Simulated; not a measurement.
# One crystal, many levels of theory: LiNbO3 (R3c)

What gap does each level of theory give for LiNbO3 (R3c), and in what time?

Calculated with an electronic-structure code; density functionals, hybrids and G0W0, plane waves, PAW.

## Step 1: Set-up

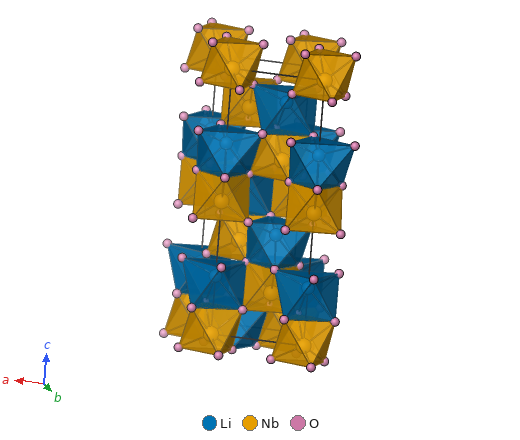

The starting structure, seen from a free direction (lithium blue, niobium orange, oxygen pink). This picture shows the conventional cell, with its axes. Some periodic images of atoms are drawn too.

The cell and positions come from the Crystallography Open Database and are kept as given unless a step says otherwise.

The logs state that the PAW files were generated under PBE.

## Step 2: PBE on the 6×6×6 mesh

Levels along a band path and on the mesh show where this functional puts the band edges.

This step: DFT, PBE, plane waves, PAW; PAW set soft_1.

File input.yaml:

```yaml
crystal:
  lattice:
    - [2.5758, 1.4871388234, 4.623]
    - [-2.5758, 1.4871388234, 4.623]
    - [0.0, -2.9742776468, 4.623]
  atoms:
    - { symbol: Li, position: [0.2815, 0.2815, 0.2815] }
    - { symbol: Li, position: [0.7815, 0.7815, 0.7815] }
    - { symbol: Nb, position: [5.5e-05, 5.5e-05, 5.5e-05] }
    - { symbol: Nb, position: [0.500055, 0.500055, 0.500055] }
    - { symbol: O, position: [0.11231, 0.35836, 0.71959] }
    - { symbol: O, position: [0.71959, 0.11231, 0.35836] }
    - { symbol: O, position: [0.35836, 0.71959, 0.11231] }
    - { symbol: O, position: [0.21959, 0.85836, 0.61231] }
    - { symbol: O, position: [0.85836, 0.61231, 0.21959] }
    - { symbol: O, position: [0.61231, 0.21959, 0.85836] }
kpoints:
  mp_grid: { grid: [6, 6, 6] }
  band_path:
    path:
      - [[0.0, 0.0, 0.0], [-0.5, -0.5, -0.5], [-0.5, -0.23565315, -0.76434685]]
      - [[-0.23565315, 0.23565315, -0.5], [0.0, 0.0, -0.5], [0.0, 0.0, 0.0], [0.0, 0.36782657, -0.36782657]]
      - [[-0.36782657, 0.0, -0.63217343], [-0.5, 0.0, -0.5], [0.0, 0.0, 0.0]]
    npoints: 10
hamiltonian:
  xc: pbe
  pseudopotentials: { kind: paw, paw: { folder: soft_1 } }
scf:
  occupations: { method: fermi_dirac, width: 0.02 }
  n_extra_bands: 7
output:
  eigenvalues: true
  forces: true
  stress: true
  write_density: true
  write_potential: true
  elf: true
  volumetric_format: npy
```

On the command line:

```
$ dft run input.yaml --threads 4 --pin off --max-ram 138240MiB --backend cuda --events-out ev --progress --plain --runs-dir out --devices 1 --max-vram 26GiB
```

Numbers of over 12 decimals in the logs are rounded to 6 here.

The log of the run:

```text
scf.n_extra_bands = 7 over 34 filled bands (N_el = 68.0): the run solves 41 bands
GPUs: using 1 of 1 available (devices: 1).
Engine: dft, x86_64-unknown-linux-gnu
Pseudopotentials: kind: paw
Pseudopotential: Li, paw, valence charge 3, recommended cutoff 420 eV (normal), soft_1/Li.paw
Pseudopotential: Nb, paw, valence charge 13, recommended cutoff 420 eV (normal), soft_1/Nb.paw
Pseudopotential: O, paw, valence charge 6, recommended cutoff 420 eV (normal), soft_1/O.paw
Functional definition: PBE
  parameter kappa = 0.804
  parameter beta = 0.066725
  exchange = pbe_x(kappa = kappa, mu = beta*pi^2/3)
  correlation = pbe_c(beta = beta)
device memory: the entry about to start is reckoned to put 2.3 GiB on a device that reports 51.9 GiB free (of which the cap on the GPU budget leaves the run 26.0 GiB)
GPU FFT provider: cuFFT
GPU libraries: cuBLAS 13.8.2, cuFFT 12.4.0, cuSOLVER 12.3.4
Crystal: 10 atoms, lattice volume = 106.252 Å³
Basis set: ecut = 420 eV, 2091 PW (Γ), exchange–correlation on 80×80×80 points (8 copies of the dense FFT grid, shifted against one another)
Bands: 41, of which v1, the nominal top of the filled ones, is band 34 counted from 1 (33 counted from 0)
Symmetry: 6 space group operations
Space group: R3c (ITA 161), of the structure as read, at distance tolerance 4.7e-5 Å
k-points: 32 of 216 (time reversal used)
Non-local potential: Li, projectors of the file, l = 0: 3, l = 1: 2, l = 2: 1
Non-local potential: Nb, projectors of the file, l = 0: 3, l = 1: 2, l = 2: 2, l = 3: 1
Non-local potential: O, projectors of the file, l = 0: 2, l = 1: 2, l = 2: 1
PAW form: soft (Blöchl's): semilocal exchange-correlation on the pseudo side does not see the compensation charge
PAW one-centre angular grid: Li, 110 points (default); XC on 96 Gauss nodes
PAW one-centre angular grid: Nb, 590 points (default); XC on 64 Gauss nodes
PAW one-centre angular grid: O, 110 points (default); XC on 64 Gauss nodes
Initial density: superposition of atomic densities (chi_scale 0.1, normalization cell, long waves kept (reshape's long-wave potential 0.00 eV rms))
Initial wavefunctions: pseudopotential atomic-orbital guess
GPU buffer pool allocated for 64000 grid points (all kernels)
GPU transforms: local potential and band sums: pruned to the plane-wave sphere, on 40×40×40
Functional: x = pbe(κ = 0.804, μ = 0.219515), c = pbe(β = 0.066725)
SCF iter   1: F=—  HF=-12931.260644 eV  |F-HF|=—  |Δ(HF+E_count)|=         —  Δρ=9.52e-2  dr2=9.95e0  ethr=3.10e-3  ⟨swp⟩=6.0  Hψ=4801  notcnv=0
preconditioner: auto → Resta (q_TF=auto, 2.533 Å⁻¹)  ε∞=5.6  [insulator: Δε(μ)=4.989 eV  Ē_g=11.660 eV  σ=0.020 eV  W_gap=1.00  n_scr=26 (ndim 8)  ℏωp=25.0 eV  f_vac=0.000  D(μ)=0.00/eV (n_scr^D=0)  ε∞_Penn≈5.6]
SCF iter   2: F=—  HF=-12929.565663 eV  |F-HF|=—  |Δ(HF+E_count)|=    1.69e0  Δρ=4.56e-2  dr2=9.24e-1  ethr=3.10e-3  ⟨swp⟩=3.0  Hψ=2662  notcnv=0  defer=32
SCF iter   3: F=—  HF=-12929.497947 eV  |F-HF|=—  |Δ(HF+E_count)|=   6.77e-2  Δρ=2.22e-2  dr2=2.85e-1  ethr=1.36e-3  ⟨swp⟩=2.1  Hψ=2063  notcnv=0  defer=32
SCF iter   4: F=—  HF=-12929.521189 eV  |F-HF|=—  |Δ(HF+E_count)|=   2.32e-2  Δρ=7.48e-3  dr2=3.52e-2  ethr=4.19e-4  ⟨swp⟩=2.0  Hψ=1472  notcnv=0  defer=32
SCF iter   5: F=—  HF=-12929.529241 eV  |F-HF|=—  |Δ(HF+E_count)|=   8.05e-3  Δρ=1.34e-3  dr2=1.47e-3  ethr=5.18e-5  ⟨swp⟩=2.1  Hψ=2036  notcnv=0  defer=32
SCF iter   6: F=—  HF=-12929.529612 eV  |F-HF|=—  |Δ(HF+E_count)|=   3.71e-4  Δρ=1.82e-4  dr2=5.02e-5  ethr=2.16e-6  ⟨swp⟩=2.2  Hψ=2015  notcnv=0  defer=32
SCF iter   7: F=—  HF=-12929.529722 eV  |F-HF|=—  |Δ(HF+E_count)|=   1.10e-4  Δρ=4.30e-5  dr2=2.79e-6  ethr=7.39e-8  ⟨swp⟩=2.0  Hψ=2035  notcnv=0  defer=32
SCF iter   8: F=—  HF=-12929.529725 eV  |F-HF|=—  |Δ(HF+E_count)|=   2.93e-6  Δρ=8.75e-6  dr2=1.00e-7  ethr=4.10e-9  ⟨swp⟩=2.3  Hψ=2218  notcnv=0  defer=32
SCF iter   9: F=-12929.529725 eV  HF=-12929.529725 eV  |F-HF|=2.72e-9  |Δ(HF+E_count)|=   1.32e-7  Δρ=1.92e-6  dr2=3.63e-9  ethr=1.47e-10  ⟨swp⟩=17.3  Hψ=14566  notcnv=0
SCF 1 converged in 9 iterations: F = -12929.529725 eV  dr2 = 3.63e-9
[...]
device memory: the entry about to start is reckoned to put 4.8 GiB on a device that reports 51.9 GiB free (of which the cap on the GPU budget leaves the run 26.0 GiB)
NSCF: frozen V_eff on 73 k-points, pencils in batches of 32, up to order 184
SCF converged after 9 iterations
Free energy (F): -12929.529725 eV
Harris-Foulkes:  -12929.529725 eV  (|F-HF|=2.72e-9)
Internal energy: -12929.529725 eV  (E = F + TS)
E sigma→0 (E₀):  -12929.529725 eV
Fermi energy:    9.028906 eV
--- Per-component energies (eV) ---
  E_band       = -524.420719
  E_kinetic    = 1794.687633
  E_local      = -4202.318052  (includes V_loc(G=0)·N_el)
  E_nonlocal   = 453.148334
  E_hartree    = 1466.288085
  E_xc         = -782.155970
  E_vxc        = -976.365612  (∫ρ·V_xc dr)
  E_paw        = -7185.270686  (= ΣΔE_a)
  E_vpaw       = -526.153574  (= ΣTr[D̂ρ^β])
  E_aug_tail   = 0.005261  (compensation charges beyond the density's cutoff)
  E_ewald      = -4473.914330
  E_smearing   = -0.000000  (= −TS)
  E_closure    = -0.000000  (closes the sum)
  Σ components = -12929.529725   (vs F -12929.529725, Δ=0.00e0)
--- Forces (eV/Å), atoms counted from 1 ---
  atom   1  Li     0.00000000    -0.00000000     0.00391590
  atom   2  Li     0.00000000     0.00000000     0.00391590
  atom   3  Nb    -0.00000000    -0.00000000    -0.07783207
  atom   4  Nb    -0.00000000    -0.00000000    -0.07783207
  atom   5  O     -0.18901621     0.07132350     0.02464257
  atom   6  O      0.03274014    -0.19935459     0.02464257
  atom   7  O      0.15627607     0.12803109     0.02464257
  atom   8  O     -0.15627607     0.12803109     0.02464257
  atom   9  O      0.18901621     0.07132350     0.02464257
  atom  10  O     -0.03274014    -0.19935459     0.02464257
  max |Σ_I F_I| component: 2.31e-5 eV/Å
--- Stress (GPa, compression-positive) ---
        4.711404       0.000000       0.000000
        0.000000       4.711404       0.000000
        0.000000       0.000000       4.496552
  P = ⅓ Tr σ = 4.6398 GPa (46.398 kbar)
--- Band table (eV; the first three rows and the last of 32) ---
  k-point 0: bands = [... 30 lower, 6.5392, 6.7577, 7.2278, 7.2278, 10.8491, 10.8491, 11.3181, 12.4303, ... 3 higher]
  k-point 1: bands = [... 30 lower, 6.7274, 6.8129, 7.0953, 7.1487, 10.8977, 10.9069, 11.3140, 12.3393, ... 3 higher]
  k-point 2: bands = [... 30 lower, 6.7561, 6.8951, 7.0117, 7.1490, 10.9324, 11.1583, 11.6527, 11.9713, ... 3 higher]
  k-point 31: bands = [... 30 lower, 6.9162, 6.9162, 6.9162, 6.9162, 11.9015, 11.9015, 12.1000, 12.1000, ... 3 higher]
```

Wall time 6.2 s (1 × NVIDIA H100 80GB HBM3 (shared by 3 runs) with 4 threads of AMD EPYC 7R13 (Zen 3), shared host); peak memory 0.96 GiB; 5.6 s of CPU time.

The column dr2 measures how far the density is from self-consistency, as an energy; F and HF (Harris–Foulkes) agree once it is small.

Numbers from this step:

```yaml
pressure: 4.640 GPa
filled_bands: 34
gap: 3.585 eV
valence_top_at: k = (-0.150, -0.150, -0.150)
conduction_bottom_at: k = (-0.381, 0.000, -0.619)
least_direct_gap: 3.621 eV
```

Over mesh and path the gap is 3.585 eV, from k = (-0.150, -0.150, -0.150) to k = (-0.381, 0.000, -0.619). The least direct gap found is 3.621 eV, at k = Γ. On the 6×6×6 mesh alone the same run gives 3.609 eV, so that mesh misses an edge of PBE: 3.609 − 3.585 = +0.024 eV. The pressure in this cell is 5 GPa; the cell is kept.

## Step 3: PBE+SOC on the 6×6×6 mesh

This run has two-component orbitals with spin-orbit coupling.

This step: DFT, PBE with spin-orbit coupling, plane waves, PAW; PAW set soft_1.

File input.yaml:

```yaml
crystal:
  lattice:
    - [2.5758, 1.4871388234, 4.623]
    - [-2.5758, 1.4871388234, 4.623]
    - [0.0, -2.9742776468, 4.623]
  atoms:
    - { symbol: Li, position: [0.2815, 0.2815, 0.2815] }
    - { symbol: Li, position: [0.7815, 0.7815, 0.7815] }
    - { symbol: Nb, position: [5.5e-05, 5.5e-05, 5.5e-05] }
    - { symbol: Nb, position: [0.500055, 0.500055, 0.500055] }
    - { symbol: O, position: [0.11231, 0.35836, 0.71959] }
    - { symbol: O, position: [0.71959, 0.11231, 0.35836] }
    - { symbol: O, position: [0.35836, 0.71959, 0.11231] }
    - { symbol: O, position: [0.21959, 0.85836, 0.61231] }
    - { symbol: O, position: [0.85836, 0.61231, 0.21959] }
    - { symbol: O, position: [0.61231, 0.21959, 0.85836] }
kpoints:
  mp_grid: { grid: [6, 6, 6] }
  band_path:
    path:
      - [0.0, 0.0, 0.0]
      - [-0.5, -0.5, -0.5]
      - [-0.5, -0.23565315, -0.76434685]
      - [-0.23565315, 0.23565315, -0.5]
      - [0.0, 0.0, -0.5]
      - [0.0, 0.36782657, -0.36782657]
      - [-0.36782657, 0.0, -0.63217343]
      - [-0.5, 0.0, -0.5]
      - [-0.15, -0.15, -0.15]
      - [-0.381043913, 0.0, -0.618956087]
    npoints: 1
hamiltonian:
  xc: pbe
  pseudopotentials: { kind: paw_fr, paw: { folder: soft_1 } }
scf:
  occupations: { method: fixed }
  n_extra_bands: 14
magnetization:
  noncollinear: true
  spin_orbit: true
output:
  eigenvalues: true
  forces: true
  stress: true
```

The log of the run:

```text
[...]
GPUs: using 1 of 1 available (devices: 1).
[...]
non-collinear run that drives no moment, with spin-orbit: no starting moment large enough to seed its density (crystal.atoms[].spin), no starting occupations that ask for one, no magnetisation constraint and no magnetic field, so the semilocal B_xc is pinned to zero
[...]
GPU FFT provider: cuFFT
GPU libraries: cuBLAS 13.8.2, cuFFT 12.4.0, cuSOLVER 12.3.4
Crystal: 10 atoms, lattice volume = 106.252 Å³
Basis set: ecut = 420 eV, 2091 PW (Γ), exchange–correlation on 80×80×80 points (8 copies of the dense FFT grid, shifted against one another)
Bands: 82, of which v1, the nominal top of the filled ones, is band 68 counted from 1 (67 counted from 0)
Symmetry: 6 space group operations + 6 with time reversal
[...]
k-points: 32 of 216 (time reversal used)
[...]
atom   6  O      0.03221131    -0.19897877     0.02500086
  atom   7  O      0.15621502     0.12738520     0.02500086
  atom   8  O     -0.15621502     0.12738520     0.02500086
  atom   9  O      0.18842633     0.07159358     0.02500086
  atom  10  O     -0.03221131    -0.19897877     0.02500086
  max |Σ_I F_I| component: 9.60e-6 eV/Å
--- Stress (GPa, compression-positive) ---
        4.698798       0.000000       0.000000
        0.000000       4.698798       0.000000
        0.000000       0.000000       4.480063
  P = ⅓ Tr σ = 4.6259 GPa (46.259 kbar)
--- Band table (eV; the first three rows and the last of 32) ---
  k-point 0: bands = [... 64 lower, 7.2196, 7.2196, 7.2371, 7.2371, 10.8335, 10.8335, 10.8607, 10.8607, ... 10 higher]
  k-point 1: bands = [... 64 lower, 7.0949, 7.0956, 7.1464, 7.1537, 10.8537, 10.8800, 10.9301, 10.9427, ... 10 higher]
  k-point 2: bands = [... 64 lower, 7.0121, 7.0127, 7.1410, 7.1589, 10.8953, 10.9662, 11.1350, 11.1830, ... 10 higher]
  k-point 31: bands = [... 64 lower, 6.9263, 6.9263, 6.9322, 6.9322, 11.8889, 11.8889, 11.8889, 11.8889, ... 10 higher]
[key lines of the parts left out:]
SCF converged after 9 iterations
Magnetization: |M| = 0.0000 μB,  M = (+0.0000, +0.0000, +0.0000) μB
Free energy (F): -12931.540366 eV
Fermi energy:    7.246999 eV
```

Elapsed: 14 s, on 1 × NVIDIA H100 80GB HBM3 (shared by 3 runs) with 4 threads; peak memory 0.98 GiB; 26 s of CPU time.

This step gave:

```yaml
pressure: 4.626 GPa
gap: 3.544 eV
valence_top_at: k = (-0.150, -0.150, -0.150)
conduction_bottom_at: k = (-0.381, 0.000, -0.619)
least_direct_gap: 3.596 eV
```

Over mesh and listed points the gap is 3.544 eV, from k = (-0.150, -0.150, -0.150) to k = (-0.381, 0.000, -0.619). The least direct gap found is 3.596 eV, at k = Γ. On the 6×6×6 mesh alone the same run gives 3.572 eV, so that mesh misses an edge of PBE+SOC: 3.572 − 3.544 = +0.028 eV. The pressure in this cell is 5 GPa; the cell is kept. PBE+SOC against PBE: 3.544 − 3.585 = −0.041 eV, with the same mesh, set of files (read in its fully relativistic form for the spin-orbit run) and cutoff, and both edges at the same k points. The spin-orbit run sees mesh and listed points alone, so its gap is an upper bound: the coupling can move an edge off these points, the more so as this crystal has no centre of inversion, and the change over the zone, its sign included where it is small, is not known.

## Step 4: HSE06 on the 4×4×4 mesh

HSE06 mixes in a quarter of exact exchange at short range.

This step: DFT, HSE06, plane waves, PAW; PAW set soft_1.

Edit input.yaml of step 3 so:

```diff
@@ -17,3 +17,3 @@
 kpoints:
-  mp_grid: { grid: [6, 6, 6] }
+  mp_grid: { grid: [4, 4, 4] }
   band_path:
@@ -32,13 +32,8 @@
 hamiltonian:
-  xc: pbe
-  pseudopotentials: { kind: paw_fr, paw: { folder: soft_1 } }
+  xc: hse06
+  pseudopotentials: { kind: paw, paw: { folder: soft_1 } }
 scf:
   occupations: { method: fixed }
-  n_extra_bands: 14
-magnetization:
-  noncollinear: true
-  spin_orbit: true
+  n_extra_bands: 7
 output:
   eigenvalues: true
-  forces: true
-  stress: true
```

The log of the run:

```text
[...]
GPUs: using 1 of 1 available (devices: 1).
[...]
davidson cushion auto → on  (no smearing: the cushion is to keep the highest requested band from converging to the state above it; pin scf.eigensolver.cushion to override)
[...]
GPU FFT provider: cuFFT
GPU libraries: cuBLAS 13.8.2, cuFFT 12.4.0, cuSOLVER 12.3.4
Crystal: 10 atoms, lattice volume = 106.252 Å³
Basis set: ecut = 420 eV, 2091 PW (Γ)
[...]
Fermi energy:    6.124779 eV
[...]
--- Band table (eV; the first three rows and the last of 13) ---
  k-point 0: bands = [... 30 lower, 5.3912, 5.5835, 6.1248, 6.1248, 11.1919, 11.1919, 11.6948, 12.9175, ... 3 higher]
  k-point 1: bands = [... 30 lower, 5.6132, 5.6846, 5.9099, 6.0373, 11.2461, 11.3701, 11.8487, 12.6389, ... 3 higher]
  k-point 2: bands = [... 30 lower, 5.8053, 5.8053, 5.8794, 5.8794, 11.5281, 11.5281, 12.4272, 12.4272, ... 3 higher]
  k-point 12: bands = [... 30 lower, 5.7785, 5.7785, 5.7785, 5.7785, 12.3614, 12.3614, 12.5671, 12.5671, ... 3 higher]
[key lines of the parts left out:]
Free energy (F): -12932.672287 eV
```

Elapsed: 23 s, on 1 × NVIDIA H100 80GB HBM3 (shared by 3 runs) with 4 threads; peak memory 1.4 GiB.

This step gave:

| Property | Result |
| --- | --- |
| gap | 5.033 eV |
| valence top at | k = (-0.150, -0.150, -0.150) |
| conduction bottom at | k = (-0.381, 0.000, -0.619) |
| least direct gap | 5.067 eV |
| exact-exchange fraction | 0.25 |

Over mesh and listed points the gap is 5.033 eV, from k = (-0.150, -0.150, -0.150) to k = (-0.381, 0.000, -0.619). The least direct gap found is 5.067 eV, at k = Γ. On the 4×4×4 mesh alone the same run gives 5.067 eV, so that mesh misses an edge of HSE06: 5.067 − 5.033 = +0.034 eV. HSE06 against PBE: 5.033 − 3.585 = +1.448 eV. The runs also differ in mesh (6×6×6 and 4×4×4), so how much of this comes from the functional alone is not known.

## Step 5: HSE06+SOC on the 4×4×4 mesh

This step: DFT, HSE06 with spin-orbit coupling, plane waves, PAW; PAW set soft_1.

Edit input.yaml of step 4 so:

```diff
@@ -33,6 +33,9 @@
   xc: hse06
-  pseudopotentials: { kind: paw, paw: { folder: soft_1 } }
+  pseudopotentials: { kind: paw_fr, paw: { folder: soft_1 } }
 scf:
   occupations: { method: fixed }
-  n_extra_bands: 7
+  n_extra_bands: 14
+magnetization:
+  noncollinear: true
+  spin_orbit: true
 output:
```

The log of the run:

```text
[...]
GPUs: using 1 of 1 available (devices: 1).
[...]
GPU FFT provider: cuFFT
GPU libraries: cuBLAS 13.8.2, cuFFT 12.4.0, cuSOLVER 12.3.4
Crystal: 10 atoms, lattice volume = 106.252 Å³
Basis set: ecut = 420 eV, 2091 PW (Γ)
Bands: 82, of which v1, the nominal top of the filled ones, is band 68 counted from 1 (67 counted from 0)
Symmetry: 6 space group operations + 6 with time reversal
[...]
--- Band table (eV; the first three rows and the last of 13) ---
  k-point 0: bands = [... 64 lower, 6.1165, 6.1165, 6.1352, 6.1352, 11.1769, 11.1769, 11.2039, 11.2039, ... 10 higher]
  k-point 1: bands = [... 64 lower, 5.9102, 5.9112, 6.0317, 6.0458, 11.2013, 11.2836, 11.3499, 11.3985, ... 10 higher]
  k-point 2: bands = [... 64 lower, 5.8774, 5.8774, 5.8879, 5.8879, 11.5104, 11.5104, 11.5434, 11.5434, ... 10 higher]
  k-point 12: bands = [... 64 lower, 5.7882, 5.7882, 5.7973, 5.7973, 12.3493, 12.3493, 12.3493, 12.3493, ... 10 higher]
[key lines of the parts left out:]
Magnetization: |M| = 0.0000 μB,  M = (+0.0000, +0.0000, +0.0000) μB
Free energy (F): -12930.729060 eV
Fermi energy:    6.135208 eV
```

The job ended after 79 s (1 × NVIDIA H100 80GB HBM3 (shared by 3 runs) with 4 threads; peak memory 2.5 GiB).

This step gave:

```yaml
gap: 4.988 eV
valence_top_at: k = (-0.150, -0.150, -0.150)
conduction_bottom_at: k = (-0.381, 0.000, -0.619)
least_direct_gap: 5.042 eV
exact_exchange_fraction: 0.25
```

Over mesh and listed points the gap is 4.988 eV, from k = (-0.150, -0.150, -0.150) to k = (-0.381, 0.000, -0.619). The least direct gap found is 5.042 eV, at k = Γ. On the 4×4×4 mesh alone the same run gives 5.025 eV, so that mesh misses an edge of HSE06+SOC: 5.025 − 4.988 = +0.037 eV. HSE06+SOC against HSE06: 4.988 − 5.033 = −0.045 eV, with the same mesh, set of files (read in its fully relativistic form for the spin-orbit run) and cutoff, and both edges at the same k points. The spin-orbit run sees mesh and listed points alone, so its gap is an upper bound: the coupling can move an edge off these points, the more so as this crystal has no centre of inversion, and the change over the zone, its sign included where it is small, is not known.

(Continued in part 2 of 2.)

[Paths, hosts, dates, memory and timing lines, banners, echoed tables and standing remarks are left out of the program output.]

[Logs are printed without paths, hosts, clocks, repeated set-up lines and the standing remarks that a program may print on its own settings, such as how far it seeks lower states.]

[Runs of the session that timed out or met a known fault of the program may be left out.]

[Cells called generated may have been cut or substituted from an entry of the Crystallography Open Database or the Materials Project.]

[Hosts, paths, dates, database ids (printed as entryN), source tags and the programs' standing remarks are cut or masked in the printed files.]

[Where an RPA ε∞ is given, it is that of the G0W0 mesh and is not shown converged in it. Names of k-points follow the symmetry that the program found, which can be lower than the space group named. Band edges on a path are those of the sampled points; other points can move an edge, and change direct to indirect where valleys lie close.]

[Hybrid gaps are those of their k-mesh and are not shown converged in it.]
